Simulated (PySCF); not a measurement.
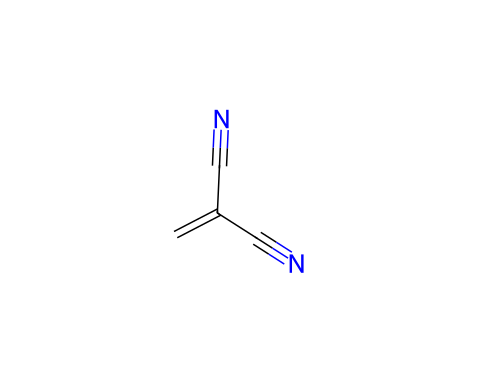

Computed geometry: PBE0-D3(BJ)/def2-SVP optimisation. No frequency run is at hand to confirm it as a minimum. Level of theory: PBE0-D3(BJ)/def2-SVP, gas phase (PySCF 2.14.0).

**What are the rotational constants?**

6.525, 2.891, 2.004 GHz.

Run time: the PBE0-D3(BJ)/def2-SVP geometry optimisation behind this (8 atoms in its input) took 19 s on one thread of Arm Neoverse V1, with a peak memory of 0.38 GiB. The host was shared, so the time is rough.
